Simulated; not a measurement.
Molecular dynamics, with input and output: H (part 1 of 2)

System: H (disordered cell, 24 atoms in the cell).
Method: DFT r2SCAN, scalar-relativistic, plane waves, PAW, no spin polarisation.

It belongs to a series of runs on one base structure; here: dynamics from the start. Figures and captions count atoms from 1; the log counts them from 0 in places.

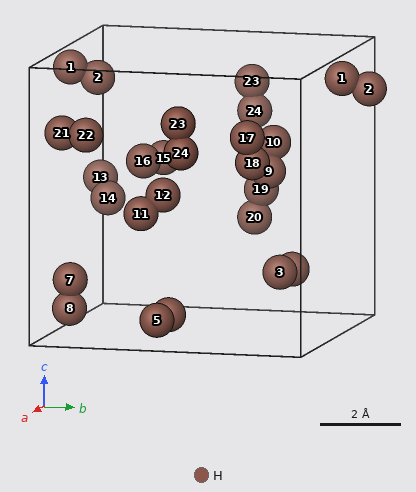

Figure 1. The input geometry (spheres-only view of the cell of the calculation, seen slightly off an axis; atoms are numbered from 1 in the order of the input).

Input
```yaml
crystal:
  lattice:
    - [7.113787, 0.0, 0.0]
    - [0.0, 7.113787, 0.0]
    - [0.0, 0.0, 7.113787]
  atoms:
    - { symbol: H, position: [0.35927185, -0.02173549, 0.90402872] }
    - { symbol: H, position: [0.32435737, 0.06863254, 0.86518067] }
    - { symbol: H, position: [0.47430068, 0.78029887, 0.21673366] }
    - { symbol: H, position: [0.3713583, 0.79716355, 0.21261291] }
    - { symbol: H, position: [0.93666936, 0.45315868, 0.10090492] }
    - { symbol: H, position: [0.83362093, 0.46801705, 0.10572659] }
    - { symbol: H, position: [0.73956658, 0.0805362, 0.20139563] }
    - { symbol: H, position: [0.73542389, 0.07670408, 0.0974951] }
    - { symbol: H, position: [0.33710983, 0.70113648, 0.55598827] }
    - { symbol: H, position: [0.30648099, 0.71171142, 0.65536151] }
    - { symbol: H, position: [0.7691534, 0.34907185, 0.45419731] }
    - { symbol: H, position: [0.72071802, 0.4170888, 0.51656104] }
    - { symbol: H, position: [0.11001553, 0.02109596, 0.47200815] }
    - { symbol: H, position: [0.17997888, 0.06736682, 0.40996629] }
    - { symbol: H, position: [0.35190358, 0.31902981, 0.59101605] }
    - { symbol: H, position: [0.44421018, 0.26964422, 0.5910839] }
    - { symbol: H, position: [0.69647281, 0.72064951, 0.73185886] }
    - { symbol: H, position: [0.65522757, 0.72850693, 0.63574391] }
    - { symbol: H, position: [0.04191184, 0.59452288, 0.44192633] }
    - { symbol: H, position: [0.04081194, 0.56945723, 0.34004913] }
    - { symbol: H, position: [0.71805607, 0.04411604, 0.72424761] }
    - { symbol: H, position: [0.75431095, 0.14210647, 0.72573057] }
    - { symbol: H, position: [0.99240565, 0.54674911, 0.81968201] }
    - { symbol: H, position: [0.99789152, 0.55809969, 0.71617817] }
basis:
  ecutwfc: 500.0
kpoints:
  mp_grid: { grid: [1, 1, 1] }
hamiltonian:
  xc: r2scan
scf:
  occupations: { method: fermi_dirac, width: 0.05 }
  lower_state_search: "off"
md:
  timestep: 0.5
  n_steps: 30
  ensemble: nvt_langevin
  temperature: 250.0
  initial_velocities: maxwell_boltzmann
  seed: 105556
  friction: 0.02
```

Command:
```bash
dft run input.yaml --threads 1 --pin off --max-ram 3072MiB --backend cpu --events-out ev --progress --plain --runs-dir out
```

Output
```
Warning: md: disabling space-group detection — thermal motion breaks the input geometry's symmetry, so no spatial operation reduces the k-mesh or symmetrises the density; time reversal is kept, so that k and −k are solved as one point where they differ and the mesh holds both, and exact exchange and, on two spinor components, a DFT+U term hold to it where the run has them: on two components no moment then forms, and a state that bears one, which a typed moment (crystal.atoms[].spin; refused beside efield: under a hybrid functional) reaches, can lie lower, under hf by electronvolts; crystal.symmetry.detect: false (a key that needs symmetry detection or time reversal refuses this as the deck is read) with time_reversal: false beside it drops time reversal too
Engine: dft, aarch64-unknown-linux-gnu
Pseudopotentials: kind: paw
Pseudopotential: H, paw, valence charge 1, recommended cutoff 500 eV (meta_gga), H.paw
Functional definition: r2SCAN
  parameter k0 = 0.174
  parameter k1 = 0.065
  parameter a1 = 4.9479
  exchange = r2scan_x(k0 = k0, k1 = k1, a1 = a1)
  correlation = r2scan_c
Crystal: 24 atoms, lattice volume = 360.000 Å³
Basis set: ecut = 500 eV, 9093 PW (Γ), exchange–correlation on 216×216×216 points (64 copies of the dense FFT grid, shifted against one another)
Bands: 36, of which v1, the nominal top of the filled ones, is band 12 counted from 1 (11 counted from 0)
Symmetry: 1 space group operations
k-points: 1
Non-local potential: H, projectors of the file, l = 0: 2, l = 1: 1
PAW form: soft (Blöchl's): semilocal exchange-correlation on the pseudo side does not see the compensation charge
PAW one-centre angular grid: H, 302 points (default); XC on 160 Gauss nodes
Initial density: superposition of atomic densities (neutral atoms: chi_scale 0, normalization atom), corrected by the library's trained network
Initial wavefunctions: pseudopotential atomic-orbital guess
Functional: x = r2scan, c = r2scan; τ floored in thin density (d = 2e-4 eV/Å³)
SCF iter   1: F=-382.223633 eV  HF=-382.914948 eV  |F-HF|=6.91e-1  |Δ(HF+E_count)|=         —  Δρ=1.61e-3  dr2=1.04e-2  dr2_τ=1.53e-1  ethr=1.77e-3  ⟨swp⟩=6.0  Hψ=202  notcnv=0  defer=7
preconditioner: auto → Resta (q_TF=auto, 1.737 Å⁻¹)  ε∞=1.5  [insulator: Δε(μ)=9.651 eV  Ē_g=13.430 eV  σ=0.050 eV  W_gap=1.00  n_scr=26 (ndim 8)  ℏωp=9.6 eV  f_vac=0.248  D(μ)=0.00/eV (n_scr^D=0)  ε∞_Penn≈1.5  vacuum switching on, ρ_ref=1.3e-2 e/Å³]
SCF iter   2: F=-382.233517 eV  HF=-382.232405 eV  |F-HF|=1.11e-3  |Δ(HF+E_count)|=   6.83e-1  Δρ=6.99e-4  dr2=1.90e-3  dr2_τ=1.06e-4  ethr=4.35e-5  ⟨swp⟩=3.0  Hψ=68  notcnv=0  defer=20
SCF iter   3: F=-382.234135 eV  HF=-382.233960 eV  |F-HF|=1.75e-4  |Δ(HF+E_count)|=   1.55e-3  Δρ=1.32e-4  dr2=4.81e-5  dr2_τ=5.19e-6  ethr=7.92e-6  ⟨swp⟩=2.0  Hψ=36  notcnv=0  defer=2
automatic band count: iteration 3 solves 18 bands in place of 36: the levels show a gap, and the empty bands left out lie too high to hold charge; the band table lists the bands solved (type scf.n_extra_bands for more)
SCF iter   4: F=-382.234160 eV  HF=-382.234157 eV  |F-HF|=2.35e-6  |Δ(HF+E_count)|=   1.97e-4  Δρ=2.22e-5  dr2=1.39e-6  dr2_τ=1.18e-7  ethr=2.00e-7  ⟨swp⟩=2.0  Hψ=36  notcnv=0  defer=2
SCF iter   5: F=-382.234161 eV  HF=-382.234161 eV  |F-HF|=2.19e-7  |Δ(HF+E_count)|=   3.18e-6  Δρ=3.93e-6  dr2=4.82e-8  dr2_τ=3.97e-9  ethr=5.81e-9  ⟨swp⟩=2.0  Hψ=30  notcnv=0  defer=2
SCF iter   6: F=-382.234161 eV  HF=-382.234161 eV  |F-HF|=7.97e-9  |Δ(HF+E_count)|=   2.44e-7  Δρ=7.34e-7  dr2=1.72e-9  dr2_τ=1.16e-10  ethr=1.00e-10  ⟨swp⟩=4.0  Hψ=58  notcnv=0
SCF 1 converged in 6 iterations: F = -382.234161 eV  dr2 = 1.72e-9
  greatest PAW one-centre occupation: 0.377 electrons in one spin orbital (limit 2), on the H atom at site 6 (counted from 0), in its partial waves of l = 0
md step     0: t =     0.00 fs  T =   239.6 K  F+E_penalty+E_count = -382.23416091 eV  E_kin = 0.743245 eV  (6 SCF iters)
Initial density: handed on by an earlier stage of this run
Initial wavefunctions: those handed on with the density
iter 1 solved again at ethr=2.88e-5 eV; its pass at ethr=3.10e-3 eV (dr2=6.91e-3 eV) is discarded
SCF iter   1: F=-382.208597 eV  HF=-382.213991 eV  |F-HF|=5.39e-3  |Δ(HF+E_count)|=         —  Δρ=2.01e-3  dr2=7.46e-3  dr2_τ=7.14e-4  ethr=2.88e-5  ⟨swp⟩=1.0  Hψ=131  notcnv=0
automatic band count: iteration 1 solves 18 bands in place of 36: the levels show a gap, and the empty bands left out lie too high to hold charge; the band table lists the bands solved (type scf.n_extra_bands for more)
preconditioner: auto → Resta (q_TF=auto, 1.737 Å⁻¹)  ε∞=1.7  [insulator: Δε(μ)=9.840 eV  Ē_g=11.248 eV  σ=0.050 eV  W_gap=1.00  n_scr=26 (ndim 8)  ℏωp=9.6 eV  f_vac=0.258  D(μ)=0.00/eV (n_scr^D=0)  ε∞_Penn≈1.7]
SCF iter   2: F=-382.209532 eV  HF=-382.209506 eV  |F-HF|=2.61e-5  |Δ(HF+E_count)|=   4.49e-3  Δρ=9.17e-4  dr2=1.46e-3  dr2_τ=1.13e-4  ethr=2.88e-5  ⟨swp⟩=3.0  Hψ=40  notcnv=0
SCF iter   3: F=-382.209687 eV  HF=-382.209673 eV  |F-HF|=1.41e-5  |Δ(HF+E_count)|=   1.68e-4  Δρ=6.30e-5  dr2=1.03e-5  dr2_τ=7.86e-7  ethr=6.08e-6  ⟨swp⟩=3.0  Hψ=40  notcnv=0
SCF iter   4: F=-382.209688 eV  HF=-382.209686 eV  |F-HF|=1.92e-6  |Δ(HF+E_count)|=   1.27e-5  Δρ=1.34e-5  dr2=9.64e-7  dr2_τ=2.44e-8  ethr=4.30e-8  ⟨swp⟩=2.0  Hψ=28  notcnv=0
SCF iter   5: F=-382.209688 eV  HF=-382.209688 eV  |F-HF|=9.37e-8  |Δ(HF+E_count)|=   2.13e-6  Δρ=2.22e-6  dr2=2.43e-8  dr2_τ=5.09e-10  ethr=4.02e-9  ⟨swp⟩=2.0  Hψ=30  notcnv=0
SCF iter   6: F=-382.209688 eV  HF=-382.209688 eV  |F-HF|=2.92e-9  |Δ(HF+E_count)|=   1.04e-7  Δρ=4.22e-7  dr2=7.60e-10  dr2_τ=1.76e-11  ethr=1.00e-10  ⟨swp⟩=4.0  Hψ=58  notcnv=0
SCF 2 converged in 6 iterations: F = -382.209688 eV  dr2 = 7.60e-10
  greatest PAW one-centre occupation: 0.378 electrons in one spin orbital (limit 2), on the H atom at site 10 (counted from 0), in its partial waves of l = 0
md step     1: t =     0.50 fs  T =   211.8 K  F+E_penalty+E_count = -382.20968829 eV  E_kin = 0.657209 eV  (6 SCF iters)
[... from here on the SCF iterations and repeated set-up lines of each step are left out, up to the last step ...]
SCF 3 converged in 5 iterations: F = -382.170845 eV  dr2 = 2.36e-8
md step     2: t =     1.00 fs  T =   200.1 K  F+E_penalty+E_count = -382.17084512 eV  E_kin = 0.620754 eV  (5 SCF iters)
md step     3: t =     1.50 fs  T =   195.9 K  F+E_penalty+E_count = -382.14096962 eV  E_kin = 0.607749 eV  (6 SCF iters)
md step     4: t =     2.00 fs  T =   190.6 K  F+E_penalty+E_count = -382.13221517 eV  E_kin = 0.591330 eV  (6 SCF iters)
md step     5: t =     2.50 fs  T =   182.6 K  F+E_penalty+E_count = -382.14660465 eV  E_kin = 0.566413 eV  (4 SCF iters)
md step     6: t =     3.00 fs  T =   206.6 K  F+E_penalty+E_count = -382.17507970 eV  E_kin = 0.640791 eV  (4 SCF iters)
md step     7: t =     3.50 fs  T =   225.4 K  F+E_penalty+E_count = -382.20066691 eV  E_kin = 0.699141 eV  (4 SCF iters)
md step     8: t =     4.00 fs  T =   216.8 K  F+E_penalty+E_count = -382.20582516 eV  E_kin = 0.672516 eV  (4 SCF iters)
md step     9: t =     4.50 fs  T =   204.5 K  F+E_penalty+E_count = -382.18417940 eV  E_kin = 0.634358 eV  (4 SCF iters)
md step    10: t =     5.00 fs  T =   191.0 K  F+E_penalty+E_count = -382.14877805 eV  E_kin = 0.592583 eV  (6 SCF iters)
md step    11: t =     5.50 fs  T =   181.5 K  F+E_penalty+E_count = -382.12559079 eV  E_kin = 0.562906 eV  (5 SCF iters)
md step    12: t =     6.00 fs  T =   181.8 K  F+E_penalty+E_count = -382.12995858 eV  E_kin = 0.563859 eV  (4 SCF iters)
md step    13: t =     6.50 fs  T =   184.0 K  F+E_penalty+E_count = -382.14916336 eV  E_kin = 0.570798 eV  (5 SCF iters)
md step    14: t =     7.00 fs  T =   180.0 K  F+E_penalty+E_count = -382.16284191 eV  E_kin = 0.558257 eV  (4 SCF iters)
md step    15: t =     7.50 fs  T =   176.9 K  F+E_penalty+E_count = -382.15882375 eV  E_kin = 0.548780 eV  (4 SCF iters)
md step    16: t =     8.00 fs  T =   161.5 K  F+E_penalty+E_count = -382.13302512 eV  E_kin = 0.500878 eV  (4 SCF iters)
md step    17: t =     8.50 fs  T =   148.9 K  F+E_penalty+E_count = -382.09834188 eV  E_kin = 0.461828 eV  (5 SCF iters)
md step    18: t =     9.00 fs  T =   151.8 K  F+E_penalty+E_count = -382.07298301 eV  E_kin = 0.471026 eV  (4 SCF iters)
md step    19: t =     9.50 fs  T =   151.6 K  F+E_penalty+E_count = -382.06736999 eV  E_kin = 0.470337 eV  (4 SCF iters)
md step    20: t =    10.00 fs  T =   165.5 K  F+E_penalty+E_count = -382.07966238 eV  E_kin = 0.513399 eV  (5 SCF iters)
md step    21: t =    10.50 fs  T =   160.2 K  F+E_penalty+E_count = -382.09450792 eV  E_kin = 0.496985 eV  (5 SCF iters)
md step    22: t =    11.00 fs  T =   154.4 K  F+E_penalty+E_count = -382.09826635 eV  E_kin = 0.479017 eV  (4 SCF iters)
md step    23: t =    11.50 fs  T =   153.8 K  F+E_penalty+E_count = -382.09274669 eV  E_kin = 0.477056 eV  (5 SCF iters)
md step    24: t =    12.00 fs  T =   158.7 K  F+E_penalty+E_count = -382.07923000 eV  E_kin = 0.492404 eV  (4 SCF iters)
md step    25: t =    12.50 fs  T =   151.4 K  F+E_penalty+E_count = -382.06152532 eV  E_kin = 0.469681 eV  (4 SCF iters)
md step    26: t =    13.00 fs  T =   148.6 K  F+E_penalty+E_count = -382.04584330 eV  E_kin = 0.460852 eV  (4 SCF iters)
md step    27: t =    13.50 fs  T =   138.5 K  F+E_penalty+E_count = -382.03869083 eV  E_kin = 0.429604 eV  (4 SCF iters)
md step    28: t =    14.00 fs  T =   139.5 K  F+E_penalty+E_count = -382.04532965 eV  E_kin = 0.432801 eV  (4 SCF iters)
md step    29: t =    14.50 fs  T =   159.9 K  F+E_penalty+E_count = -382.05945991 eV  E_kin = 0.495923 eV  (4 SCF iters)
automatic band count: iteration 1 solves 16 bands in place of 36: the levels show a gap, and the empty bands left out lie too high to hold charge; the band table lists the bands solved (type scf.n_extra_bands for more)
preconditioner: auto → Resta (q_TF=auto, 1.737 Å⁻¹)  ε∞=1.7  [insulator: Δε(μ)=9.532 eV  Ē_g=11.133 eV  σ=0.050 eV  W_gap=1.00  n_scr=26 (ndim 8)  ℏωp=9.6 eV  f_vac=0.270  D(μ)=0.00/eV (n_scr^D=0)  ε∞_Penn≈1.7]
[...]
SCF iter   4: F=-382.066036 eV  HF=-382.066035 eV  |F-HF|=1.41e-6  |Δ(HF+E_count)|=   7.81e-6  Δρ=1.22e-5  dr2=6.45e-7  dr2_τ=2.03e-8  ethr=2.36e-8  ⟨swp⟩=2.0  Hψ=28  notcnv=0
SCF iter   5: F=-382.066036 eV  HF=-382.066036 eV  |F-HF|=8.28e-8  |Δ(HF+E_count)|=   1.52e-6  Δρ=1.82e-6  dr2=1.45e-8  dr2_τ=4.41e-10  ethr=1.00e-10  ⟨swp⟩=3.0  Hψ=72  notcnv=0
SCF 31 converged in 5 iterations: F = -382.066036 eV  dr2 = 1.45e-8
md step    30: t =    15.00 fs  T =   172.9 K  F+E_penalty+E_count = -382.06603647 eV  E_kin = 0.536325 eV  (5 SCF iters)
iter 1 solved again at ethr=6.07e-11 eV; its pass at ethr=3.10e-3 eV (dr2=1.46e-8 eV) is discarded
SCF iter   1: F=-382.066036 eV  HF=-382.066036 eV  |F-HF|=8.28e-8  |Δ(HF+E_count)|=         —  Δρ=1.82e-6  dr2=1.46e-8  dr2_τ=4.41e-10  ethr=6.07e-11  ⟨swp⟩=4.0  Hψ=230  notcnv=0
preconditioner: auto → Resta (q_TF=auto, 1.737 Å⁻¹)  ε∞=1.5  [insulator: Δε(μ)=9.559 eV  Ē_g=13.767 eV  σ=0.050 eV  W_gap=1.00  n_scr=26 (ndim 8)  ℏωp=9.6 eV  f_vac=0.268  D(μ)=0.00/eV (n_scr^D=0)  ε∞_Penn≈1.5]
SCF iter   2: F=-382.066036 eV  HF=-382.066036 eV  |F-HF|=2.60e-8  |Δ(HF+E_count)|=   6.47e-8  Δρ=9.01e-7  dr2=4.79e-9  dr2_τ=1.25e-10  ethr=6.06e-11  ⟨swp⟩=3.0  Hψ=64  notcnv=0
SCF 32 converged in 2 iterations: F = -382.066036 eV  dr2 = 4.79e-9
```

Cost: the r2SCAN dynamics run behind this (24 atoms in its input) took 6.7 min of wall time on one thread of Arm Neoverse V2. The host was shared with other jobs. The program was a development build.
